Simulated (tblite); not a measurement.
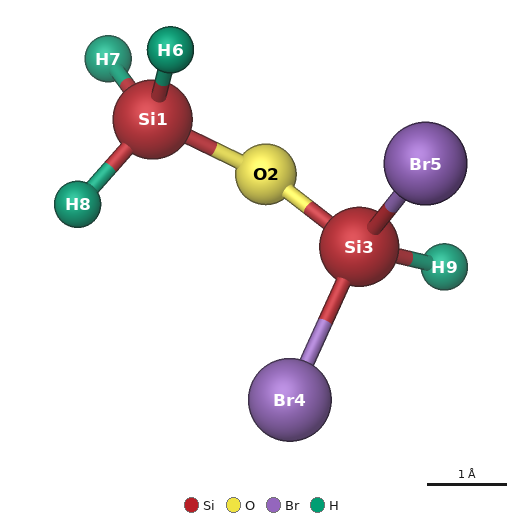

Orthographic view with a scale bar. Geometry: a distorted geometry made from a computed force field or distance geometry start structure, not a minimum.

Reconstruct the coordinates (Å) as seen: x to the right, y up, z towards the viewer, origin at the mean of the atomic positions.

```xyz
9
Br2H4OSi2
Si  -1.29   0.86  -0.25
O    0.14   0.16  -0.70
Si   1.32  -0.76  -0.04
Br   0.44  -2.69   0.62
Br   2.16   0.30   1.72
H   -1.07   1.74   0.92
H   -1.86   1.63  -1.38
H   -2.24  -0.22   0.14
H    2.40  -1.01  -1.03
```
